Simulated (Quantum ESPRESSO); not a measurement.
## Carriers in SiC (4H polytype, cell built by hand)

Wanted: the gap, valleys, effective masses and constant-relaxation-time transport of SiC (4H polytype, cell built by hand).

Calculated with Quantum ESPRESSO 7.5; DFT PBEsol, scalar-relativistic, plane waves, GBRV ultrasoft pseudopotentials.

### Step 1. Starting point

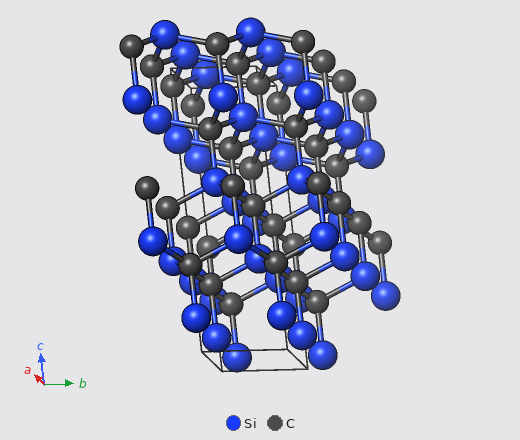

Start, viewed from a free direction; silicon blue, carbon dark grey. 3×2×1 cells are drawn. Some periodic images of atoms are drawn too.

### Step 2. A first look on a coarse mesh

A cheap first run: it tells metal from semiconductor and sets the mesh and the occupations of what follows.

File probe.in:

```
&CONTROL
  calculation = 'scf'
  prefix      = 'x'
  outdir      = './tmp'
  pseudo_dir  = './pseudo'
  tprnfor     = .true.
  tstress     = .true.
  verbosity   = 'high'
/
&SYSTEM
  ibrav       = 0
  nat         = 8
  ntyp        = 2
  ecutwfc     = 45.0
  ecutrho     = 270.0
  occupations = 'smearing'
  smearing    = 'gaussian'
  degauss     = 0.01
/
&ELECTRONS
  conv_thr         = 1.0d-07
  mixing_beta      = 0.7
  electron_maxstep = 100
/
ATOMIC_SPECIES
 Si     28.0850  Si.upf
 C      12.0110  C.upf
CELL_PARAMETERS angstrom
     3.081000000    0.000000000    0.000000000
    -1.540500000    2.668224000    0.000000000
     0.000000000    0.000000000   10.062504000
ATOMIC_POSITIONS crystal
 Si     0.666667000   0.333333000   0.000000000
 Si     0.000000000   0.000000000   0.250000000
 Si     0.333333000   0.666667000   0.500000000
 Si     0.000000000   0.000000000   0.750000000
 C      0.666667000   0.333333000   0.187500000
 C      0.000000000   0.000000000   0.437500000
 C      0.333333000   0.666667000   0.687500000
 C      0.000000000   0.000000000   0.937500000
K_POINTS automatic
 6 6 2 0 0 0
```

The run is started by

```
$ OMP_NUM_THREADS=1 mpirun -n 4 pw.x -nk 4 -in probe.in > probe.out
```

What it wrote:

```text
Program PWSCF v.7.5

     This program is part of the open-source Quantum ESPRESSO suite
     for quantum simulation of materials; please cite
         "P. Giannozzi et al., J. Phys.:Condens. Matter 21 395502 (2009);
         "P. Giannozzi et al., J. Phys.:Condens. Matter 29 465901 (2017);
         "P. Giannozzi et al., J. Chem. Phys. 152 154105 (2020);
     in publications or presentations arising from this work. More details at

     Message from routine setup:
     using ibrav=0 with symmetry is DISCOURAGED, use correct ibrav instead

     G-vector sticks info
     --------------------
     sticks:   dense  smooth     PW     G-vecs:    dense   smooth      PW
     Sum         637     421    121                41871    22797    3861

     Using Slab Decomposition

     bravais-lattice index     =            0
     lattice parameter (alat)  =       5.8222  a.u.
     unit-cell volume          =     558.2345 (a.u.)^3
     number of atoms/cell      =            8
     number of atomic types    =            2
     number of electrons       =        32.00
     number of Kohn-Sham states=           20
     kinetic-energy cutoff     =      45.0000  Ry
     charge density cutoff     =     270.0000  Ry
     scf convergence threshold =      1.0E-07
     mixing beta               =       0.7000
     number of iterations used =            8  plain     mixing
     Exchange-correlation= SLA  PW   PSX  PSC
                           (   1   4  10   8   0   0   0)

     celldm(1)=   5.822246  celldm(2)=   0.000000  celldm(3)=   0.000000
     celldm(4)=   0.000000  celldm(5)=   0.000000  celldm(6)=   0.000000

     crystal axes: (cart. coord. in units of alat)
               a(1) = (   1.000000   0.000000   0.000000 )
               a(2) = (  -0.500000   0.866025   0.000000 )
               a(3) = (   0.000000   0.000000   3.265986 )

     reciprocal axes: (cart. coord. in units 2 pi/alat)
               b(1) = (  1.000000  0.577350 -0.000000 )
               b(2) = (  0.000000  1.154701  0.000000 )
               b(3) = (  0.000000 -0.000000  0.306186 )

     PseudoPot. # 1 for Si read from file:
     ./pseudo/Si.upf
     Pseudo is Ultrasoft + core correction, Zval =  4.0
     Using radial grid of  899 points,  6 beta functions with:
                l(1) =   0
                l(2) =   0
                l(3) =   1
                l(4) =   1
                l(5) =   2
                l(6) =   2
     Q(r) pseudized with  8 coefficients,  rinner =    0.900   0.900   0.900
                                                       0.900   0.900

     PseudoPot. # 2 for C  read from file:
     ./pseudo/C.upf
     Pseudo is Ultrasoft + core correction, Zval =  4.0
     Using radial grid of  721 points,  4 beta functions with:
                l(1) =   0
                l(2) =   0
                l(3) =   1
                l(4) =   1
     Q(r) pseudized with  8 coefficients,  rinner =    1.100   1.100   1.100

     atomic species   valence    mass     pseudopotential
     Si                4.00    28.08500     Si( 1.00)
     C                 4.00    12.01100     C ( 1.00)

     12 Sym. Ops. (no inversion) found ( 6 have fractional translation)

                                    s                        frac. trans.

      isym =  1     identity

 cryst.   s( 1) = (     1          0          0      )
                  (     0          1          0      )
                  (     0          0          1      )

 cart.    s( 1) = (  1.0000000  0.0000000  0.0000000 )
                  (  0.0000000  1.0000000  0.0000000 )
                  (  0.0000000  0.0000000  1.0000000 )

      isym =  2     180 deg rotation - cart. axis [0,0,1]

 cryst.   s( 2) = (    -1          0          0      )    f =(  0.0000000 )
                  (     0         -1          0      )       (  0.0000000 )
                  (     0          0          1      )       ( -0.5000000 )

 cart.    s( 2) = ( -1.0000000  0.0000000  0.0000000 )    f =( -0.0000000 )
                  (  0.0000000 -1.0000000  0.0000000 )       (  0.0000000 )
                  (  0.0000000  0.0000000  1.0000000 )       ( -1.6329932 )

      isym =  3      60 deg rotation - cryst. axis [0,0,1]

 cryst.   s( 3) = (     1          1          0      )    f =( -0.0000010 )
                  (    -1          0          0      )       ( -0.0000000 )
                  (     0          0          1      )       ( -0.5000000 )

 cart.    s( 3) = (  0.5000000 -0.8660255  0.0000000 )    f =( -0.0000010 )
                  (  0.8660253  0.5000000  0.0000000 )       ( -0.0000000 )
                  (  0.0000000  0.0000000  1.0000000 )       ( -1.6329932 )

      isym =  4      60 deg rotation - cryst. axis [0,0,-1]

 cryst.   s( 4) = (     0         -1          0      )    f =( -0.0000000 )
                  (     1          1          0      )       (  0.0000010 )
                  (     0          0          1      )       ( -0.5000000 )

 cart.    s( 4) = (  0.5000000  0.8660255  0.0000000 )    f =( -0.0000005 )
                  ( -0.8660253  0.5000000  0.0000000 )       (  0.0000009 )
                  (  0.0000000  0.0000000  1.0000000 )       ( -1.6329932 )

      isym =  5     120 deg rotation - cryst. axis [0,0,1]

 cryst.   s( 5) = (     0          1          0      )
                  (    -1         -1          0      )
                  (     0          0          1      )

 cart.    s( 5) = ( -0.5000000 -0.8660255  0.0000000 )
                  (  0.8660253 -0.5000000  0.0000000 )
                  (  0.0000000  0.0000000  1.0000000 )

      isym =  6     120 deg rotation - cryst. axis [0,0,-1]

 cryst.   s( 6) = (    -1         -1          0      )
                  (     1          0          0      )
                  (     0          0          1      )

 cart.    s( 6) = ( -0.5000000  0.8660255  0.0000000 )
                  ( -0.8660253 -0.5000000  0.0000000 )
                  (  0.0000000  0.0000000  1.0000000 )

      isym =  7     inv. 180 deg rotation - cart. axis [0,1,0]

 cryst.   s( 7) = (     1          0          0      )    f =( -0.0000010 )
                  (    -1         -1          0      )       (  0.0000000 )
                  (     0          0          1      )       ( -0.5000000 )

 cart.    s( 7) = (  1.0000000  0.0000000  0.0000000 )    f =( -0.0000010 )
                  (  0.0000000 -1.0000000  0.0000000 )       (  0.0000000 )
                  (  0.0000000  0.0000000  1.0000000 )       ( -1.6329932 )

      isym =  8     inv. 180 deg rotation - cart. axis [1,0,0]

 cryst.   s( 8) = (    -1          0          0      )
[...]
12.3572  12.6091  13.9058  14.8841

     occupation numbers
[...]
0.0000   0.0000   0.0000   0.0000

          k = 0.0000 0.3849-0.1531 (  2850 PWs)   bands (ev):

[...]
12.5720  12.5720  14.2685  14.2685

     occupation numbers
[...]
0.0000   0.0000   0.0000   0.0000

          k = 0.0000-0.5774 0.0000 (  2860 PWs)   bands (ev):

[...]
11.5963  11.7083  13.5843  14.1460

     occupation numbers
[...]
0.0000   0.0000   0.0000   0.0000

          k = 0.0000-0.5774-0.1531 (  2828 PWs)   bands (ev):

[...]
12.0014  12.0014  13.5899  13.5899

     occupation numbers
[...]
0.0000   0.0000   0.0000   0.0000

          k = 0.1667 0.2887 0.0000 (  2852 PWs)   bands (ev):

[...]
occupation numbers
[...]
k = 0.1667 0.2887-0.1531 (  2828 PWs)   bands (ev):

[...]
occupation numbers
[...]
k = 0.1667 0.4811 0.0000 (  2845 PWs)   bands (ev):

[...]
12.6877  13.5385  14.1667  15.4424

     occupation numbers
[...]
0.0000   0.0000   0.0000   0.0000

          k = 0.1667 0.4811-0.1531 (  2856 PWs)   bands (ev):

[...]
13.1096  13.1096  14.9275  14.9275

     occupation numbers
[...]
0.0000   0.0000   0.0000   0.0000

          k = 0.3333 0.5774 0.0000 (  2856 PWs)   bands (ev):

    -1.5291  -1.3085  -1.3085  -1.2210   1.7693   2.1715   2.1715   3.2203
     3.2203   3.3221   5.0814   5.0814   5.4348   6.5658   6.5658   7.8102
    13.3369  13.3369  14.5992  14.9984

     occupation numbers
     1.0000   1.0000   1.0000   1.0000   1.0000   1.0000   1.0000   1.0000
     1.0000   1.0000   1.0000   1.0000   1.0000   1.0000   1.0000   1.0000
     0.0000   0.0000   0.0000   0.0000

          k = 0.3333 0.5774-0.1531 (  2820 PWs)   bands (ev):

    -1.3896  -1.3896  -1.3074  -1.3074   2.0687   2.0687   2.4013   2.4013
     3.6805   3.6805   4.4107   4.4107   6.7075   6.7075   7.0064   7.0064
    12.5983  12.5983  16.1090  16.1090

     occupation numbers
     1.0000   1.0000   1.0000   1.0000   1.0000   1.0000   1.0000   1.0000
     1.0000   1.0000   1.0000   1.0000   1.0000   1.0000   1.0000   1.0000
     0.0000   0.0000   0.0000   0.0000

     the Fermi energy is    10.5673 ev

!    total energy              =     -84.29458133 Ry
     estimated scf accuracy    <       0.00000007 Ry
     smearing contrib. (-TS)   =      -0.00000000 Ry
     internal energy E=F+TS    =     -84.29458133 Ry

     The total energy is F=E-TS. E is the sum of the following terms:
     one-electron contribution =      22.33861999 Ry
     hartree contribution      =       9.24707606 Ry
     xc contribution           =     -32.20115738 Ry
     ewald contribution        =     -83.67912000 Ry

     convergence has been achieved in   9 iterations

     Forces acting on atoms (cartesian axes, Ry/au):

     atom    1 type  1   force =     0.00000000   -0.00000000   -0.00246087
     atom    2 type  1   force =     0.00000000    0.00000000   -0.00335286
     atom    3 type  1   force =    -0.00000000    0.00000000   -0.00246087
     atom    4 type  1   force =     0.00000000    0.00000000   -0.00335286
     atom    5 type  2   force =     0.00000000    0.00000000    0.00682892
     atom    6 type  2   force =     0.00000000   -0.00000000   -0.00101519
     atom    7 type  2   force =     0.00000000    0.00000000    0.00682892
     atom    8 type  2   force =     0.00000000   -0.00000000   -0.00101519
     The non-local contrib.  to forces
     atom    1 type  1   force =     0.00000000   -0.00000000   -0.00294433
     atom    2 type  1   force =     0.00000000   -0.00000000   -0.00663136
     atom    3 type  1   force =     0.00000000    0.00000000   -0.00294433
     atom    4 type  1   force =     0.00000000    0.00000000   -0.00663136
     atom    5 type  2   force =    -0.00000000    0.00000000    0.00448121
     atom    6 type  2   force =     0.00000000   -0.00000000    0.01068241
     atom    7 type  2   force =     0.00000000    0.00000000    0.00448121
     atom    8 type  2   force =     0.00000000    0.00000000    0.01068241
     The ionic contribution  to forces
[...]
The local contribution  to forces
[...]
The core correction contribution to forces
[...]
The Hubbard contrib.    to forces
[...]
The SCF correction term to forces
     atom    1 type  1   force =     0.00000000   -0.00000000    0.00001763
     atom    2 type  1   force =    -0.00000000    0.00000000   -0.00001589
     atom    3 type  1   force =     0.00000000   -0.00000000    0.00001763
     atom    4 type  1   force =     0.00000000   -0.00000000   -0.00001589
     atom    5 type  2   force =     0.00000000   -0.00000000   -0.00004978
     atom    6 type  2   force =    -0.00000000    0.00000000    0.00005686
     atom    7 type  2   force =    -0.00000000    0.00000000   -0.00004978
     atom    8 type  2   force =    -0.00000000    0.00000000    0.00005686

     Total force =     0.011398     Total SCF correction =     0.000112

     Computing stress (Cartesian axis) and pressure

          total   stress  (Ry/bohr**3)                   (kbar)     P=       -1.69
  -0.00004453   0.00000000   0.00000000           -6.55        0.00        0.00
  -0.00000000  -0.00004453   0.00000000           -0.00       -6.55        0.00
   0.00000000   0.00000000   0.00005450            0.00        0.00        8.02

     kinetic stress (kbar)   6943.61      0.00      0.00
                                0.00   6943.62      0.00
                                0.00      0.00   6945.72

     local   stress (kbar)   -938.99      0.01     -0.00
                                0.01   -938.99      0.00
                               -0.00      0.00  -1161.30

     nonloc. stress (kbar)   2807.99     -0.00      0.00
                                0.00   2807.99      0.00
                                0.00      0.00   2801.85

     hartree stress (kbar)    789.99     -0.00     -0.00
                               -0.00    789.99      0.00
                               -0.00      0.00    856.79

     exc-cor stress (kbar)   -121.80     -0.00      0.00
                               -0.00   -121.80     -0.00
                                0.00     -0.00   -121.53

     corecor stress (kbar)  -2079.31      0.00     -0.00
                                0.00  -2079.31      0.00
                               -0.00      0.00  -2078.59

     ewald   stress (kbar)  -7408.03     -0.01     -0.00
                               -0.01  -7408.04     -0.00
                               -0.00     -0.00  -7234.92

     hubbard stress (kbar)      0.00      0.00      0.00
                                0.00      0.00      0.00
                                0.00      0.00      0.00

     DFT-D   stress (kbar)      0.00      0.00      0.00
[...]
XDM     stress (kbar)      0.00      0.00      0.00
[...]
dft-nl  stress (kbar)      0.00      0.00      0.00
                                0.00      0.00      0.00
                                0.00      0.00      0.00

     TS-vdW  stress (kbar)      0.00      0.00      0.00
                                0.00      0.00      0.00
                                0.00      0.00      0.00

     MDB     stress (kbar)      0.00      0.00      0.00
                                0.00      0.00      0.00
                                0.00      0.00      0.00

     3D-RISM stress (kbar)      0.00      0.00      0.00
                                0.00      0.00      0.00
                                0.00      0.00      0.00

     Writing all to output data dir ./tmp/x.save/ :
     XML data file, charge density, pseudopotentials, collected wavefunctions

   JOB DONE.
```

It took 5.3 s on 4 MPI ranks of Arm Neoverse V2, shared host; peak memory 0.1 GiB; 21 s of CPU time.

A gap read on the k-mesh alone can miss the band edges.

Numbers from this step:

| Quantity | Value |
| --- | --- |
| free energy | -1146.8862 eV |
| energy per atom | -143.3608 eV |
| volume per atom | 10.34 Å³ |
| pressure | -0.1693 GPa |
| gap on the ground-state mesh | 2.113 eV |

Force by atom:

```csv
atom,x (eV/Å),y (eV/Å),z (eV/Å),size
Si1,0.000,0.000,-0.063,0.063
Si2,0.000,0.000,-0.086,0.086
Si3,0.000,0.000,-0.063,0.063
Si4,0.000,0.000,-0.086,0.086
C5,0.000,0.000,0.176,0.176
C6,0.000,0.000,-0.026,0.026
C7,0.000,0.000,0.176,0.176
C8,0.000,0.000,-0.026,0.026
```

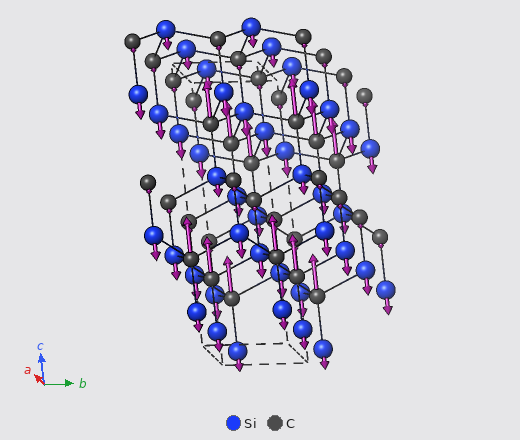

Force as arrows, the longest 0.176 eV/Å. 3×2×1 cells are drawn. Some periodic images of atoms are drawn too.

The cell starts near rest (-0.2 GPa), and the mesh shows a gap of 2.11 eV.

[end of part 1 of 6]

[Launcher and loader lines and one remark on files are left out of these logs.]

[Logs are printed without paths, hosts, clocks, repeated set-up lines and the standing remarks that a program may print on its own settings, such as how far it seeks lower states.]

[Hosts, paths, dates, database ids (printed as entryN), source tags and the programs' standing remarks are cut or masked in the printed files.]
